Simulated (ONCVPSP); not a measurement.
# Pseudopotential generation for molybdenum: ONCV, PBEsol

Aim: build the potential from the settings below, then test how well it stands in for the atom: other configurations, scattering, ghost states and the plane-wave cutoff that it needs.

Program: ONCVPSP 4.0.1.1 (patched build). Reference atom: PBEsol, scalar-relativistic, spherical and spin-unpolarised. All values are calculated.

## 1. Starting point

Typed settings, in words:

| Property | Result |
| --- | --- |
| element | molybdenum (Mo, Z = 42) |
| type | optimised norm-conserving Vanderbilt (ONCV) |
| frozen core | [Ar] 3d10 |
| valence charge | 14 |
| reference configuration | 4s2 4p6 4d5 5s1 |
| partial waves | 4s+5s: rc 1.80 bohr, ncon 4, nbas 7, qcut 8 1/bohr, 2 projectors; 4p: rc 1.90 bohr, ncon 5, nbas 8, qcut 8.7 1/bohr, 2 projectors, debl 1.8 Ha; 4d: rc 1.50 bohr, ncon 5, nbas 8, qcut 6.2 1/bohr, 2 projectors, debl 0.3 Ha |
| local potential | polynomial inside 1.40 bohr (lpopt 5, dvloc0 1 Ha) |
| core correction | not asked for |

An earlier all-electron run gives the scale for the radii.

All-electron outer shells of the reference configuration (PBEsol, scalar-relativistic, ld1.x):

```
shell  level (eV)  outermost node (bohr)  outermost maximum (bohr)
   3d     -220.99                      –                      0.32
   4s      -64.30                   0.51                      0.99
   4p      -38.46                   0.52                      1.06
   5s       -4.12                   1.34                      2.93
   4d       -3.77                   0.53                      1.38
   5p       -1.01                   1.54                      4.05
```

## 2. Generating the potential

Input file Mo.dat:

```
# ATOM AND REFERENCE CONFIGURATION
# atsym  z   nc   nv     iexc    psfile
  Mo 42.00    6    4  -116133      upf
#
#   n    l    f
    1    0    2.00
    2    0    2.00
    2    1    6.00
    3    0    2.00
    3    1    6.00
    3    2   10.00
    4    0    2.00
    4    1    6.00
    4    2    5.00
    5    0    1.00
#
# PSEUDOPOTENTIAL AND OPTIMIZATION
# lmax
    2
#
#   l,   rc,      ep,       ncon, nbas, qcut
    0    1.80    0.00    4    7    8.00
    1    1.90    0.00    5    8    8.70
    2    1.50    0.00    5    8    6.20
#
# LOCAL POTENTIAL
# lloc, lpopt,  rc(5),   dvloc0
    4    5    1.40    1.00
#
# VANDERBILT-KLEINMAN-BYLANDER PROJECTORs
# l, nproj, debl
    0    2    4.00
    1    2    1.80
    2    2    0.30
#
# MODEL CORE CHARGE
# icmod, fcfact, rcfact
    0    0.00    0.00
#
# LOG DERIVATIVE ANALYSIS
# epsh1, epsh2, depsh
   -4.00    5.00    0.02
#
# OUTPUT GRID
# rlmax, drl
    6.00    0.01
#
# TEST CONFIGURATIONS
# ncnf
    4
# nvcnf
#   n    l    f
    4
    4    0    2.00
    4    1    6.00
    4    2    5.00
    5    0    0.00
#
    4
    4    0    2.00
    4    1    6.00
    4    2    4.00
    5    0    0.00
#
    4
    4    0    2.00
    4    1    6.00
    4    2    3.00
    5    0    0.00
#
    4
    4    0    2.00
    4    1    6.00
    4    2    5.50
    5    0    0.50
#
```

Run with:

```console
$ oncvpsp.x < Mo.dat > Mo.out
```

Output in Mo.out (without the consistency checks and plot data):

```text
ONCVPSP  (Optimized Norm-Conservinng Vanderbilt PSeudopotential)
scalar-relativistic version 4.0.1.1, modified

#   n    l    f        energy (Ha)
    1    0    2.00    -7.2801410E+02
    2    0    2.00    -1.0282691E+02
    2    1    6.00    -9.1944071E+01
    3    0    2.00    -1.7492438E+01
    3    1    6.00    -1.3926851E+01
    3    2   10.00    -8.1210465E+00
    4    0    2.00    -2.3630637E+00
    4    1    6.00    -1.4132344E+00
    4    2    5.00    -1.3851641E-01
    5    0    1.00    -1.5137819E-01

Reference configufation results
  iterations    26
  all-electron total energy (Ha)   -4.04643743D+03

Begin loop to  construct optimized pseudo wave functions
and semi-local pseudopoentials for all angular momenta

Calculating optimized projector #   1

 for l=   0

    Fraction of norm inside rc  0.948909
    Optimizing pswf for qcut=   7.99 a_B^-1,  ecut=  31.92 Ha
    Residual kinetic energy error=  1.64D-07 Ha

    Energy error per electron        Cutoff
         Ha          eV             Ha
         0.01000     0.27211       14.52
         0.00100     0.02721       19.40
         0.00010     0.00272       23.21
         0.00001     0.00027       26.36

Calculating optimized projector #   2

 for l=   0

    Fraction of norm inside rc  0.052969
    Optimizing pswf for qcut=   7.99 a_B^-1,  ecut=  31.92 Ha
    Residual kinetic energy error=  9.13D-08 Ha

    Energy error per electron        Cutoff
         Ha          eV             Ha
         0.01000     0.27211       10.30
         0.00100     0.02721       17.18
         0.00010     0.00272       22.04
         0.00001     0.00027       25.96

   Wellstate for l =  1  n =  5
     eigenvalue =   0.3868
     asymptotic potential =   0.8868
     half-point radius =  3.2089

Calculating optimized projector #   1

 for l=   1

    Fraction of norm inside rc  0.916081
    Optimizing pswf for qcut=   8.69 a_B^-1,  ecut=  37.79 Ha
    Residual kinetic energy error=  2.48D-07 Ha

    Energy error per electron        Cutoff
         Ha          eV             Ha
         0.01000     0.27211        9.39
         0.00100     0.02721       22.17
         0.00010     0.00272       28.05
         0.00001     0.00027       32.35

Calculating optimized projector #   2

 for l=   1

    Fraction of norm inside rc  0.127560
    Optimizing pswf for qcut=   8.69 a_B^-1,  ecut=  37.79 Ha
    Residual kinetic energy error=  2.08D-07 Ha

    Energy error per electron        Cutoff
         Ha          eV             Ha
         0.01000     0.27211        8.42
         0.00100     0.02721       19.79
         0.00010     0.00272       27.02
         0.00001     0.00027       32.02

   Wellstate for l =  2  n =  5
     eigenvalue =   0.1615
     asymptotic potential =   0.6615
     half-point radius = 10.9580

Calculating optimized projector #   1

 for l=   2

    Fraction of norm inside rc  0.363669
    Optimizing pswf for qcut=   6.20 a_B^-1,  ecut=  19.21 Ha
    Residual kinetic energy error=  1.58D-03 Ha

    Energy error per electron        Cutoff
         Ha          eV             Ha
         0.01000     0.27211       14.78
         0.00100     0.02721       20.44
         0.00010     0.00272       68.15
         0.00001     0.00027       91.43

Calculating optimized projector #   2

 for l=   2

    Fraction of norm inside rc  0.050606
    Optimizing pswf for qcut=   6.20 a_B^-1,  ecut=  19.21 Ha
    Residual kinetic energy error=  2.68D-04 Ha

    Energy error per electron        Cutoff
         Ha          eV             Ha
         0.01000     0.27211       10.37
         0.00100     0.02721       16.17
         0.00010     0.00272       21.32
         0.00001     0.00027       38.31

Construct Vanderbilt / Kleinmman-Bylander projectors

B matrix Hermiticity error, ll=   0
   1   2    1.8756E-04

  Orthonormal projector coefficients  8.9119E+00  1.0100E+00

B matrix Hermiticity error, ll=   1
   1   2    2.1047E-04

  Orthonormal projector coefficients  4.4729E+00  3.6946E-01

B matrix Hermiticity error, ll=   2
   1   2    1.2996E-05

  Orthonormal projector coefficients -2.3727E+02 -1.7227E+00

Pseudoatom total energy  -68.052881

Diagnostic tests using Vanderbilt-Kleinman-Bylander pseudopotentials
  1 or more projectors used as specified by nproj input data

   l    rcore       rmatch      e in        delta e   norm test  slope test

   0   1.8034092   1.8581646  -2.3630637   0.0000024   1.0001419   1.0001336
   0   1.8034092   1.8581646  -0.1513782   0.0000026   1.0000322   1.0000254

   1   1.9031635   1.9609476  -1.4132344   0.0000017   1.0001078   1.0001120
   1   1.9031635   1.9609476   0.3867656   0.0000187   1.0002148   1.0002148

   2   1.5071443   1.5529045  -0.1385164   0.0000074   1.0000651   1.0000970
   2   1.5071443   1.5529045   0.1614836   0.0000127   1.0001560   1.0001560

 Testing for bound ghosts
   n   l    E NL Schr. Eq   E Basis Diag.   E Cutoff

   1   0       -2.363061       -2.363060     58.54
   2   0       -0.151376       -0.096631     58.54

   2   1       -1.413233       -1.413230     83.97

       2                     -166.645998    151.21  WARNING - GHOST(-)
   3   2       -0.138509       -0.118862    151.21

 Testing for highly-localized positive-energy ghosts
       l    <radius>/rc     E Basis Diag.   E Cutoff

       0        0.956085        9.955491     58.54  WARNING - GHOST(+)

Test configuration 0

   n   l     f        eae           eps        diff
   1   0  2.0000 -728.01409776
   2   0  2.0000 -102.82691458
   2   1  6.0000  -91.94407071
   3   0  2.0000  -17.49243758
   3   1  6.0000  -13.92685075
   3   2 10.0000   -8.12104653
   4   0  2.0000   -2.36306370   -2.36306128    2.42D-06
   4   1  6.0000   -1.41323439   -1.41323274    1.65D-06
   4   2  5.0000   -0.13851641   -0.13850899    7.43D-06
   5   0  1.0000   -0.15137819   -0.15137561    2.58D-06

    Total energies and differences
      AE_ref= -4.04643743D+03  AE_tst= -4.04643743D+03  dif=  0.00D+00
      PS_ref= -6.80528809D+01  PS_tst= -6.80528809D+01  dif= -7.11D-14
      PSP excitation error=  7.11D-14

Test configuration 1

   n   l     f        eae           eps        diff
   1   0  2.0000 -728.26218651
   2   0  2.0000 -103.07097337
   2   1  6.0000  -92.18839554
   3   0  2.0000  -17.73761717
   3   1  6.0000  -14.17201269
   3   2 10.0000   -8.36588715
   4   0  2.0000   -2.61121366   -2.61161720   -4.04D-04
   4   1  6.0000   -1.66278822   -1.66299536   -2.07D-04
   4   2  5.0000   -0.38273198   -0.38270193    3.01D-05

    Total energies and differences
      AE_ref= -4.04643743D+03  AE_tst= -4.04618367D+03  dif=  2.54D-01
      PS_ref= -6.80528809D+01  PS_tst= -6.77990641D+01  dif=  2.54D-01
      PSP excitation error= -6.44D-05

Test configuration 2

   n   l     f        eae           eps        diff
   1   0  2.0000 -728.69763070
   2   0  2.0000 -103.51078063
   2   1  6.0000  -92.62786221
   3   0  2.0000  -18.17523779
   3   1  6.0000  -14.60962477
   3   2 10.0000   -8.80393089
   4   0  2.0000   -3.03861187   -3.03872386   -1.12D-04
   4   1  6.0000   -2.08379263   -2.08384052   -4.79D-05
   4   2  4.0000   -0.76489285   -0.76487475    1.81D-05

    Total energies and differences
      AE_ref= -4.04643743D+03  AE_tst= -4.04561569D+03  dif=  8.22D-01
      PS_ref= -6.80528809D+01  PS_tst= -6.72311093D+01  dif=  8.22D-01
      PSP excitation error= -4.04D-05

Test configuration 3

   n   l     f        eae           eps        diff
   1   0  2.0000 -729.21747190
   2   0  2.0000 -104.03745427
   2   1  6.0000  -93.15408783
   3   0  2.0000  -18.69601102
   3   1  6.0000  -15.13036058
   3   2 10.0000   -9.32551467
   4   0  2.0000   -3.53630173   -3.53601578    2.86D-04
   4   1  6.0000   -2.57141715   -2.57108572    3.31D-04
   4   2  3.0000   -1.20836298   -1.20818381    1.79D-04

    Total energies and differences
      AE_ref= -4.04643743D+03  AE_tst= -4.04463358D+03  dif=  1.80D+00
      PS_ref= -6.80528809D+01  PS_tst= -6.62490359D+01  dif=  1.80D+00
      PSP excitation error=  2.65D-06

Test configuration 4

   n   l     f        eae           eps        diff
   1   0  2.0000 -727.97179903
   2   0  2.0000 -102.78156881
   2   1  6.0000  -91.89895471
   3   0  2.0000  -17.44763028
   3   1  6.0000  -13.88203089
   3   2 10.0000   -8.07600175
   4   0  2.0000   -2.32053008   -2.32085200   -3.22D-04
   4   1  6.0000   -1.37275180   -1.37290181   -1.50D-04
   4   2  5.5000   -0.10949767   -0.10947211    2.56D-05
   5   0  0.5000   -0.13846353   -0.13848585   -2.23D-05

    Total energies and differences
      AE_ref= -4.04643743D+03  AE_tst= -4.04642689D+03  dif=  1.05D-02
      PS_ref= -6.80528809D+01  PS_tst= -6.80422951D+01  dif=  1.06D-02
      PSP excitation error= -4.77D-05
```

Run time: 3.1 s. Hardware: 1 thread of Intel Xeon 6975P-C, shared host.

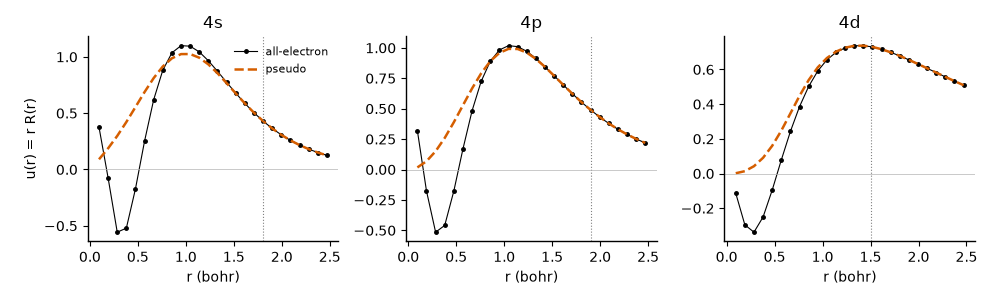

Bound waves of the atom and their pseudo partners (4s, 4p, 4d), with the matching radii dotted. The curves join 26 sampled radii, too few to resolve the innermost nodes.

## 3. Transferability, from the output's test configurations

Energies count from the reference configuration 4s2 4p6 4d5 5s1; the error is all-electron less pseudo.

```csv
valence configuration,charge,ΔE all-electron (eV),error AE − PS (meV)
4s2 4p6 4d5 5s0,+1,6.905,-1.8
4s2 4p6 4d4 5s0,+2,22.360,-1.1
4s2 4p6 4d3 5s0,+3,49.085,+0.1
4s2 4p6 4d5.5 5s0.5,0,0.287,-1.3
```

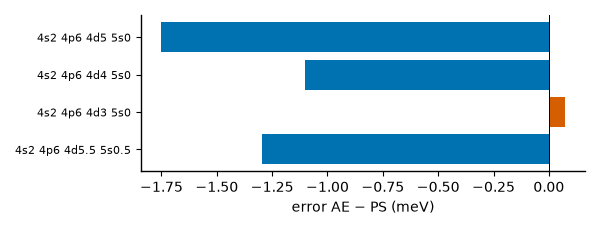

Error of the potential in each test configuration.

## 4. Does it scatter like the atom?

Taken from the files of the generation run. The phase is arctan(r·R′/R) of the radial function R, unwrapped, with energies in Ha. A pole is an energy at which the radial function vanishes at the test radius. The pseudo phase is shifted by a multiple of π to meet the all-electron one at the reference energy. Levels narrower than the energy grid can be missing from the poles. The last column is the largest difference on the grid between −0.5 and +0.5 Ha.

| channel | radius (bohr) | reference (Ha) | poles AE | poles PS | window around the reference with phases within 0.05 rad (Ha) | largest difference near zero (rad) |
| --- | --- | --- | --- | --- | --- | --- |
| s | 1.83 | -0.15 | -2.01 | -2.01 | the whole range | 0.000 |
| p | 1.93 | -1.41 | -1.01 | -1.01 | the whole range | 0.000 |
| d | 1.53 | -0.14 | 2.17 | 2.16 | the whole range | 0.000 |

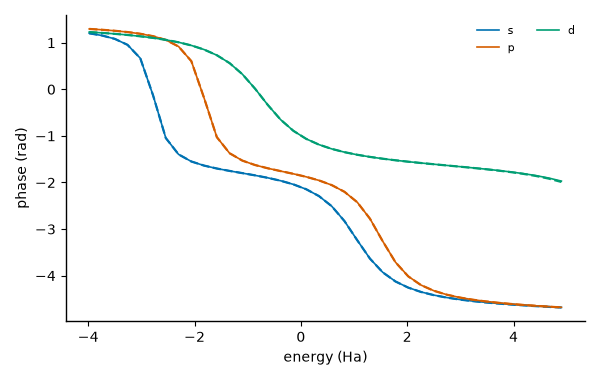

All-electron (solid) and pseudo (dashed) phases against energy.

## 5. Plane-wave cutoff and ghosts

From the same output: the cutoffs (Ha) at which the residual kinetic energy of the hardest occupied pseudo-wave falls to 1 and 0.1 mHa per electron are 22 Ha and 68 Ha.

The program's own ghost test: GHOST(-) flagged for d at -4534.7 eV; GHOST(+) flagged for s at 270.9 eV.

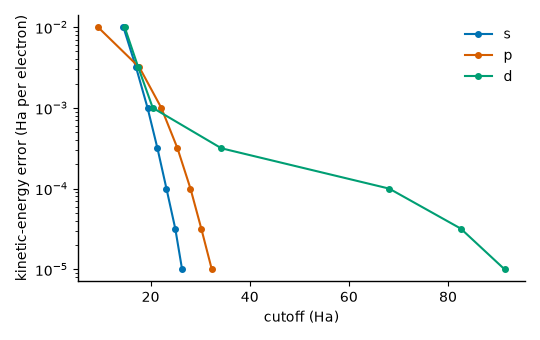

Convergence profile of the first projector's wave in each channel.

## 6. Results

| quantity | value |
| --- | --- |
| cutoffs for 1 and 0.1 mHa per electron, occupied waves | 22 Ha and 68 Ha |
| bound ghosts | d at -4534.67 eV |
| GHOST(+) flags | s at 271 eV |
| largest test error (AE − PS) | -1.8 meV, for 4s2 4p6 4d5 5s0 |
| largest phase difference near zero energy, channels read | 0.000 rad |

In words: It has a bound ghost (d), a state that the atom doesn't have, and that rules the file out. By total energies transferability is very good: the largest error is 1.8 meV on 6.9 eV, for 4s2 4p6 4d5 5s0. Atomic tests can pass in spite of a ghost, since they solve only for the levels asked. It counts as of middling hardness, with 22 Ha needed at the looser tolerance. The tighter tolerance needs 68 Ha, and converged work needs a cutoff nearer that. Near zero energy the phases of the channels with partial waves agree within 0.001 rad. The program also flags highly localised states, GHOST(+) (s). These are tests on the free atom; a crystal test is still owed.
